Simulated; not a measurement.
**Band gap of WS2/WSe2 (heterobilayer) from density functionals to GW**

Which level of theory is worth its cost for the gap of WS2/WSe2 (heterobilayer)?

Method: density functionals, hybrids and G0W0, plane waves, PAW.

## 1. Starting point

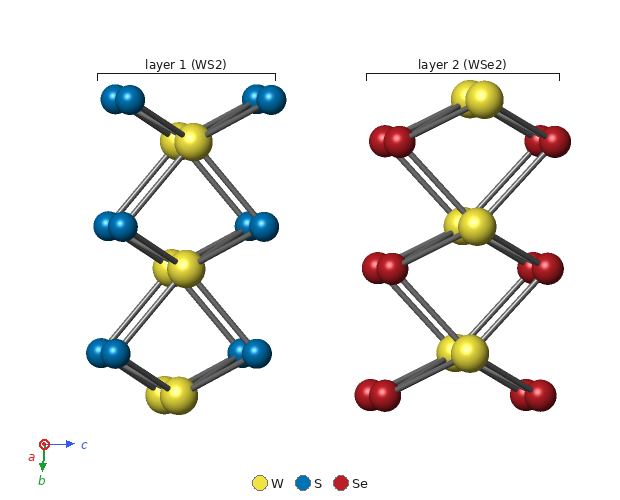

The starting structure, seen from the side, with the c axis across the page (tungsten yellow, sulfur blue, selenium red). 2×3×1 cells are drawn.

The cell holds 6 atoms: 2 W, 2 S and 2 Se. Its edges and angles: a = 3.217 Å, b = 3.217 Å, c = 42.200 Å, α = 90.0°, β = 90.0°, γ = 120.0°. Regions: layer 1 (WS2), 3 atoms (1 W and 2 S); layer 2 (WSe2), 3 atoms (1 W and 2 Se). Vacuum lies along c.

The structure was relaxed with PBE-D3(BJ). At the settings of the band run the largest force is still 0.13 eV/Å. The runs that relaxed it are not among those shown. Spin-orbit coupling is left out unless a step names it. The default PAW set here is soft_2. Its files were made with PBE. The Coulomb interaction is cut off across the vacuum.

## 2. PBE on the 9×9×1 mesh

Levels along a band path, at the cheap level, show where the edges lie and whether the meshes to come will hold them.

This step: DFT, PBE, plane waves, PAW.

input.yaml

```yaml
crystal:
  lattice:
    - [3.2169147064, 0.0, 0.0]
    - [-1.6084573532, 2.7859298575, 0.0]
    - [0.0, 0.0, 42.2]
  atoms:
    - { symbol: W, position: [0.3333333333, 0.6666666667, 0.4241976863] }
    - { symbol: S, position: [0.6666666667, 0.3333333333, 0.4610237451] }
    - { symbol: S, position: [0.6666666667, 0.3333333333, 0.3873417235] }
    - { symbol: W, position: [0.6666666667, 0.3333333333, 0.5721340865] }
    - { symbol: Se, position: [0.3333333333, 0.6666666667, 0.6126582765] }
    - { symbol: Se, position: [0.3333333333, 0.6666666667, 0.5316312001] }
  periodic: [true, true, false]
kpoints:
  mp_grid: { grid: [9, 9, 1] }
  band_path:
    path:
      - [0, 0, 0]
      - [0.5, 0, 0]
      - [0.3333333333333, 0.3333333333333, 0]
      - [0, 0, 0]
    npoints: 10
hamiltonian:
  xc: pbe
scf:
  occupations: { method: fermi_dirac, width: 0.02 }
  n_extra_bands: 6
output:
  eigenvalues: true
  forces: true
  stress: true
  write_density: true
  write_potential: true
  elf: true
  volumetric_format: npy
```

Run with:

```console
$ dft run input.yaml --threads 3 --pin off --max-ram 92160MiB --backend cuda --events-out ev --progress --plain --runs-dir out --devices 1 --max-vram 13GiB  # rebuilt from the run's record
```

Numbers of over 12 decimals in the logs are rounded to 6 here.

Output:

```text
scf.n_extra_bands = 6 over 36 filled bands (N_el = 72.0): the run solves 42 bands
GPUs: using 1 of 1 available (devices: 1).
Engine: dft, x86_64-unknown-linux-gnu
Pseudopotentials: kind: paw
Pseudopotential: W, paw, valence charge 14, recommended cutoff 420 eV (normal), W.paw
Pseudopotential: S, paw, valence charge 6, recommended cutoff 420 eV (normal), S.paw
Pseudopotential: Se, paw, valence charge 16, recommended cutoff 420 eV (normal), Se.paw
Functional definition: PBE
  parameter kappa = 0.804
  parameter beta = 0.066725
  exchange = pbe_x(kappa = kappa, mu = beta*pi^2/3)
  correlation = pbe_c(beta = beta)
device memory: the entry about to start is reckoned to put 6.1 GiB on a device that reports 43.3 GiB free (of which the cap on the GPU budget leaves the run 13.0 GiB)
GPU FFT provider: cuFFT
GPU libraries: cuBLAS 13.8.2, cuFFT 12.4.0, cuSOLVER 12.3.4
Crystal: 6 atoms, lattice volume = 378.201 Å³
Basis set: ecut = 420 eV, 7521 PW (Γ), exchange–correlation on 48×48×576 points (8 copies of the dense FFT grid, shifted against one another)
Bands: 42, of which v1, the nominal top of the filled ones, is band 36 counted from 1 (35 counted from 0)
Symmetry: 6 space group operations
Space group: P3m1 (ITA 156), of the structure as read, at distance tolerance 7.2e-5 Å
k-points: 12 of 81 (time reversal used)
Non-local potential: W, projectors of the file, l = 0: 3, l = 1: 2, l = 2: 2, l = 3: 1
Non-local potential: S, projectors of the file, l = 0: 2, l = 1: 2, l = 2: 2
Non-local potential: Se, projectors of the file, l = 0: 2, l = 1: 2, l = 2: 3, l = 3: 1
PAW form: soft (Blöchl's): semilocal exchange-correlation on the pseudo side does not see the compensation charge
PAW one-centre angular grid: W, 590 points (default); XC on 64 Gauss nodes
PAW one-centre angular grid: S, 110 points (default); XC on 64 Gauss nodes
PAW one-centre angular grid: Se, 590 points (default); XC on 64 Gauss nodes
Initial density: superposition of atomic densities (neutral atoms: chi_scale 0, normalization atom), corrected by the library's trained network
Initial wavefunctions: pseudopotential atomic-orbital guess
GPU buffer pool allocated for 165888 grid points (all kernels)
GPU transforms: local potential and band sums: pruned to the plane-wave sphere, on 24×24×288
Functional: x = pbe(κ = 0.804, μ = 0.219515), c = pbe(β = 0.066725)
SCF iter   1: F=—  HF=-33515.923718 eV  |F-HF|=—  |Δ(HF+E_count)|=         —  Δρ=2.84e-3  dr2=7.33e-2  ethr=1.77e-3  ⟨swp⟩=13.3  Hψ=3049  notcnv=0
preconditioner: auto → Resta (q_TF=auto, 2.069 Å⁻¹)  ε∞=3.0  [insulator: Δε(μ)=1.105 eV  Ē_g=8.171 eV  σ=0.020 eV  W_gap=1.00  n_scr=26 (ndim 8)  ℏωp=11.5 eV  f_vac=0.691  D(μ)=0.00/eV (n_scr^D=0)  ε∞_Penn≈3.0  vacuum switching on, ρ_ref=4.8e-3 e/Å³]
SCF iter   2: F=—  HF=-33515.935797 eV  |F-HF|=—  |Δ(HF+E_count)|=   1.21e-2  Δρ=2.03e-3  dr2=9.44e-2  ethr=1.02e-4  ⟨swp⟩=4.2  Hψ=1211  notcnv=0  defer=16
SCF iter   3: F=—  HF=-33515.930512 eV  |F-HF|=—  |Δ(HF+E_count)|=   5.29e-3  Δρ=1.11e-3  dr2=5.17e-3  ethr=1.02e-4  ⟨swp⟩=3.3  Hψ=784  notcnv=0  defer=16
SCF iter   4: F=—  HF=-33515.933024 eV  |F-HF|=—  |Δ(HF+E_count)|=   2.51e-3  Δρ=5.01e-4  dr2=2.95e-3  ethr=7.18e-6  ⟨swp⟩=3.5  Hψ=991  notcnv=0  defer=16
SCF iter   5: F=—  HF=-33515.932839 eV  |F-HF|=—  |Δ(HF+E_count)|=   1.85e-4  Δρ=1.24e-4  dr2=7.38e-5  ethr=4.09e-6  ⟨swp⟩=2.7  Hψ=761  notcnv=0  defer=16
SCF iter   6: F=—  HF=-33515.933251 eV  |F-HF|=—  |Δ(HF+E_count)|=   4.12e-4  Δρ=6.90e-5  dr2=4.88e-5  ethr=1.03e-7  ⟨swp⟩=3.8  Hψ=1154  notcnv=0  defer=16
SCF iter   7: F=—  HF=-33515.933250 eV  |F-HF|=—  |Δ(HF+E_count)|=   4.37e-7  Δρ=2.65e-5  dr2=8.92e-6  ethr=6.77e-8  ⟨swp⟩=2.6  Hψ=692  notcnv=0  defer=16
SCF iter   8: F=—  HF=-33515.933251 eV  |F-HF|=—  |Δ(HF+E_count)|=   4.95e-7  Δρ=9.87e-6  dr2=7.45e-7  ethr=1.24e-8  ⟨swp⟩=3.2  Hψ=898  notcnv=0  defer=16
SCF iter   9: F=—  HF=-33515.933251 eV  |F-HF|=—  |Δ(HF+E_count)|=   1.85e-7  Δρ=7.16e-6  dr2=5.10e-7  ethr=1.03e-9  ⟨swp⟩=3.2  Hψ=1073  notcnv=0  defer=16
SCF iter  10: F=-33515.933251 eV  HF=-33515.933251 eV  |F-HF|=2.43e-8  |Δ(HF+E_count)|=   4.97e-8  Δρ=2.26e-6  dr2=3.27e-8  ethr=1.39e-10  ⟨swp⟩=25.8  Hψ=6658  notcnv=0
SCF 1 converged in 10 iterations: F = -33515.933251 eV  dr2 = 3.27e-8
  Residual-converged pass: ⟨swp⟩=1.2  Hψ=554  notcnv=0  max |occ|·‖R‖ = 7.0e-9 eV (tolerance 1.0e-8 eV)  dr2=3.27e-8  dr2_onsite=4.65e-9  max |Δocc| = 4.9e-20
[...]
device memory: the entry about to start is reckoned to put 4.1 GiB on a device that reports 43.2 GiB free (of which the cap on the GPU budget leaves the run 13.0 GiB)
NSCF: frozen V_eff on 31 k-points
WARN: The input density's exchange-correlation potential varies sharply where the density is thin. Do not read a vacuum level from v_tot or v_xc, or from such a field of the output density. On a cell that repeats whose density bears no net charge and no dipole along the vacuum's axis use v_es (v_loc + v_h of the components); under efield.dipole_correction with no amplitude use v_es + v_field, which holds any external [...]
SCF converged after 10 iterations
Free energy (F): -33515.933251 eV
Harris-Foulkes:  -33515.933251 eV  (|F-HF|=2.43e-8)
Internal energy: -33515.933251 eV  (E = F + TS)
E sigma→0 (E₀):  -33515.933251 eV
Fermi energy:    -4.550865 eV
--- Per-component energies (eV) ---
  E_band       = -2278.059817
  E_kinetic    = 1356.163875
  E_local      = -361395.414718  (includes V_loc(G=0)·N_el)
  E_nonlocal   = -1132.679091
  E_hartree    = 179784.391880
  E_xc         = -938.857145
  E_vxc        = -852.034529  (∫ρ·V_xc dr)
  E_paw        = -22148.548645  (= ΣΔE_a)
  E_vpaw       = 177.184728  (= ΣTr[D̂ρ^β])
  E_aug_tail   = -0.001320  (compensation charges beyond the density's cutoff)
  E_ewald      = 170959.011913
  E_smearing   = -0.000000  (= −TS)
  E_closure    = 0.000000  (closes the sum)
  Σ components = -33515.933251   (vs F -33515.933251, Δ=0.00e0)
--- Forces (eV/Å), atoms counted from 1 ---
  atom   1  W      0.00000000     0.00000000    -0.09014559
  atom   2  S      0.00000000    -0.00000000    -0.02301804
  atom   3  S      0.00000000    -0.00000000    -0.11315762
  atom   4  W     -0.00000000    -0.00000000     0.07466437
  atom   5  Se     0.00000000     0.00000000     0.13213855
  atom   6  Se     0.00000000     0.00000000     0.01950714
  max |Σ_I F_I| component: 1.12e-5 eV/Å
--- 2D stress c σ (N/m, compression-positive) ---
        4.308773       0.000000       0.000000
        0.000000       4.308773       0.000000
        0.000000       0.000000       0.000000
  P = ½ c Tr σ = 4.3088 N/m
--- Band table (eV; the first three rows and the last of 12) ---
  k-point 0: bands = [... 32 lower, -5.9989, -5.9989, -5.8503, -5.1056, -2.9258, -2.9258, -2.7350, -2.7350, ... 2 higher]
  k-point 1: bands = [... 32 lower, -6.3264, -6.1224, -5.8719, -5.3746, -3.0622, -2.9999, -2.9062, -2.5732, ... 2 higher]
  k-point 2: bands = [... 32 lower, -6.6339, -6.4867, -6.3235, -5.9886, -3.4401, -3.1912, -3.0315, -2.6943, ... 2 higher]
  k-point 11: bands = [... 32 lower, -7.9149, -7.5719, -5.7547, -5.0403, -4.0618, -3.0614, -2.7253, -2.0423, ... 2 higher]
```

The job ended after 9.9 s (1 × NVIDIA H100 80GB HBM3 (shared by 6 runs) with 3 threads of AMD EPYC 7R13 (Zen 3), shared host; peak memory 1.1 GiB).

In the SCF lines HF is the Harris–Foulkes energy and dr2 the Hartree energy of the density residual, in eV; the loop may stop once dr2 is under the threshold and the program's other checks hold. Hψ counts applications of the Hamiltonian.

This step gave:

| Quantity | Value |
| --- | --- |
| filled bands | 36 |
| gap | 0.9785 eV |
| valence top at | K |
| conduction bottom at | K |
| least direct gap | 0.9785 eV |
| cell height | 42.2 Å |
| thickness between outer atoms | 9.508 Å |
| ionisation potential (top face) | 4.992 eV |
| electron affinity (top face) | 4.014 eV |

The gap is direct, at (0.333, 0.333, 0.000).

## 3. PBE+SOC on the 9×9×1 mesh

The many-body steps leave out spin-orbit coupling, so its effect is taken from a two-component run, with twice the bands.

This step: DFT, PBE with spin-orbit coupling, plane waves, PAW.

input.yaml: that of step 2 with these lines changed.

```diff
@@ -16,8 +16,4 @@
   band_path:
-    path:
-      - [0, 0, 0]
-      - [0.5, 0, 0]
-      - [0.3333333333333, 0.3333333333333, 0]
-      - [0, 0, 0]
-    npoints: 10
+    path: [[0.0, 0.0, 0.0], [0.5, 0.0, 0.0], [0.3333333333, 0.3333333333, 0.0]]
+    npoints: 1
 hamiltonian:
@@ -26,3 +22,6 @@
   occupations: { method: fermi_dirac, width: 0.02 }
-  n_extra_bands: 6
+  n_extra_bands: 12
+magnetization:
+  noncollinear: true
+  spin_orbit: true
 output:
```

Output:

```text
[...]
GPUs: using 1 of 1 available (devices: 1).
[...]
non-collinear run that drives no moment, with spin-orbit: no starting moment large enough to seed its density (crystal.atoms[].spin), no starting occupations that ask for one, no magnetisation constraint and no magnetic field, so the semilocal B_xc is pinned to zero
[...]
GPU FFT provider: cuFFT
GPU libraries: cuBLAS 13.8.2, cuFFT 12.4.0, cuSOLVER 12.3.4
Crystal: 6 atoms, lattice volume = 378.201 Å³
Basis set: ecut = 420 eV, 7521 PW (Γ), exchange–correlation on 48×48×576 points (8 copies of the dense FFT grid, shifted against one another)
Bands: 84, of which v1, the nominal top of the filled ones, is band 72 counted from 1 (71 counted from 0)
Symmetry: 6 space group operations + 6 with time reversal
[...]
k-points: 12 of 81 (time reversal used)
[...]
atom   2  S      0.00000000    -0.00000000    -0.02381198
  atom   3  S     -0.00000000     0.00000000    -0.11070869
  atom   4  W     -0.00000000    -0.00000000     0.07494882
  atom   5  Se     0.00000000     0.00000000     0.13987761
  atom   6  Se     0.00000000     0.00000000     0.01000788
  max |Σ_I F_I| component: 1.42e-5 eV/Å
--- 2D stress c σ (N/m, compression-positive) ---
        4.242791       0.000000       0.000000
        0.000000       4.242791       0.000000
        0.000000       0.000000       0.000000
  P = ½ c Tr σ = 4.2428 N/m
--- Band table (eV; the first three rows and the last of 12) ---
  k-point 0: bands = [... 68 lower, -5.7400, -5.7400, -5.0563, -5.0563, -2.9949, -2.9949, -2.9490, -2.9490, ... 8 higher]
  k-point 1: bands = [... 68 lower, -5.8308, -5.7824, -5.3535, -5.3052, -3.1981, -3.1558, -2.9569, -2.9255, ... 8 higher]
  k-point 2: bands = [... 68 lower, -6.2977, -6.2900, -5.9255, -5.9229, -3.5005, -3.4860, -3.1811, -3.1679, ... 8 higher]
  k-point 11: bands = [... 68 lower, -5.9581, -5.5309, -5.2320, -4.8211, -4.0863, -4.0620, -3.1813, -3.0691, ... 8 higher]
[key lines of the parts left out:]
SCF converged after 12 iterations
Magnetization: |M| = 0.0000 μB,  M = (+0.0000, +0.0000, +0.0000) μB
Free energy (F): -33565.468412 eV
Fermi energy:    -4.456281 eV
```

Elapsed: 13 s, on 1 × NVIDIA H100 80GB HBM3 (shared by 6 runs) with 3 threads; peak memory 1.4 GiB.

This step gave:

* gap: 0.7348 eV
* valence top at: K
* conduction bottom at: K
* least direct gap: 0.7348 eV
* cell height: 42.2 Å
* thickness between outer atoms: 9.508 Å
* ionisation potential (top face): 4.770 eV
* electron affinity (top face): 4.035 eV

The gap stands −0.24 eV against PBE.

## 4. HSE06 on the 9×9×1 mesh

HSE06 mixes in a quarter of exact exchange at short range. Exchange couples all pairs of k points, which makes a full band path dear, so levels are read on the mesh and at chosen points.

This step: DFT, HSE06, plane waves, PAW.

input.yaml: that of step 3 with these lines changed.

```diff
@@ -19,16 +19,7 @@
 hamiltonian:
-  xc: pbe
+  xc: hse06
 scf:
-  occupations: { method: fermi_dirac, width: 0.02 }
-  n_extra_bands: 12
-magnetization:
-  noncollinear: true
-  spin_orbit: true
+  occupations: { method: fixed }
+  n_extra_bands: 6
 output:
   eigenvalues: true
-  forces: true
-  stress: true
-  write_density: true
-  write_potential: true
-  elf: true
-  volumetric_format: npy
```

Output:

```text
[...]
GPUs: using 1 of 1 available (devices: 1).
[...]
davidson cushion auto → on  (no smearing: the cushion is to keep the highest requested band from converging to the state above it; pin scf.eigensolver.cushion to override)
[...]
GPU FFT provider: cuFFT
GPU libraries: cuBLAS 13.8.2, cuFFT 12.4.0, cuSOLVER 12.3.4
Crystal: 6 atoms, lattice volume = 378.201 Å³
Basis set: ecut = 420 eV, 7521 PW (Γ)
[...]
k-point 0: bands = [... 32 lower, -6.5007, -6.5007, -6.3132, -5.5037, -2.6328, -2.6328, -2.4748, -2.4748, ... 2 higher]
  k-point 1: bands = [... 32 lower, -6.8682, -6.6762, -6.3523, -5.8044, -2.8194, -2.7204, -2.6678, -2.2426, ... 2 higher]
  k-point 2: bands = [... 32 lower, -7.2721, -7.1108, -6.8642, -6.4899, -3.2536, -2.9814, -2.8080, -2.3900, ... 2 higher]
  k-point 11: bands = [... 32 lower, -8.7479, -8.3177, -6.1705, -5.4117, -4.0266, -2.9103, -2.4446, -1.6743, ... 2 higher]
  the weakly bound empty levels are not read free of the cell's end (exact_exchange)
[key lines of the parts left out:]
Free energy (F): -33521.942217 eV
Fermi energy:    -5.411706 eV
```

The job ended after 51 s (1 × NVIDIA H100 80GB HBM3 (shared by 6 runs) with 3 threads; peak memory 2.1 GiB).

This step gave:

| Quantity | Value |
| --- | --- |
| gap | 1.385 eV |
| valence top at | K |
| conduction bottom at | K |
| least direct gap | 1.385 eV |
| ionisation potential (top face) | 5.382 eV |
| electron affinity (top face) | 3.997 eV |

The gap stands +0.41 eV against PBE.

(Continued in part 2 of 2.)

[Paths, hosts, dates, memory and timing lines, banners, echoed tables and standing remarks are left out of the program output.]

[Logs are printed without paths, hosts, clocks, repeated set-up lines and the standing remarks that a program may print on its own settings, such as how far it seeks lower states.]

[Runs of the session that timed out or met a known fault of the program may be left out.]

[Cells called generated may have been cut or substituted from an entry of the Crystallography Open Database or the Materials Project.]

[Hosts, paths, dates, database ids (printed as entryN), source tags and the programs' standing remarks are cut or masked in the printed files.]
